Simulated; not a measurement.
# Electronic density of states of glassy 68P₂O₅-32SrO (mol %)

Glassy 68P₂O₅-32SrO (mol %). The cell has 103 atoms. It was melted and quenched with a classical force field, then relaxed with the functional used here. An RPBE calculation by the program (a plane-wave cutoff of 420 eV and the Γ point alone). The curves show what each element contributes.

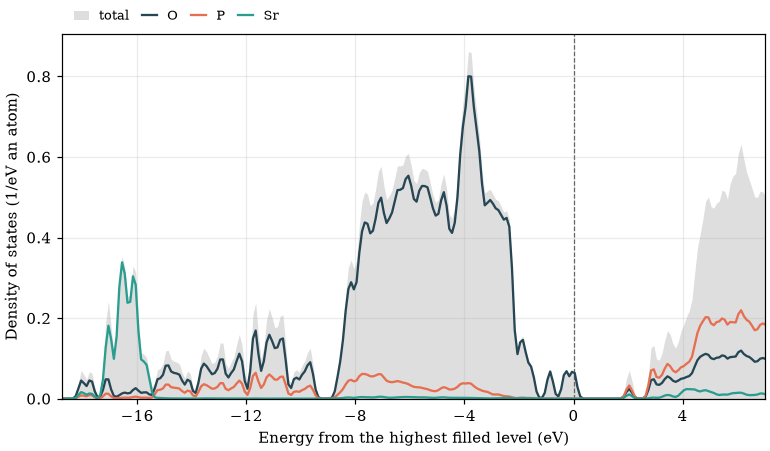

Filled and empty levels are 2.0 eV apart. Only the Γ point was run; other k-points may narrow this a little. The uppermost 1.5 eV of filled states are almost all O p. The coloured curves come from projections on atomic orbitals, which miss part of the empty states. The lone peak at 2.0 eV is a single level: the Γ point catches only the bottom of that band, and more k-points would fill the empty stretch above it. Gaps from RPBE are as a rule too small. Another cell of the same composition would give somewhat different levels, above all at the edges of the gap, where single levels can stand apart from the rest.

The run (SCF and DOS, RPBE, Sr6P26O71, 103 atoms, k-mesh 1×1×1, cutoff 420 eV) took 53 s on 4 threads of Arm Neoverse N1, shared host.
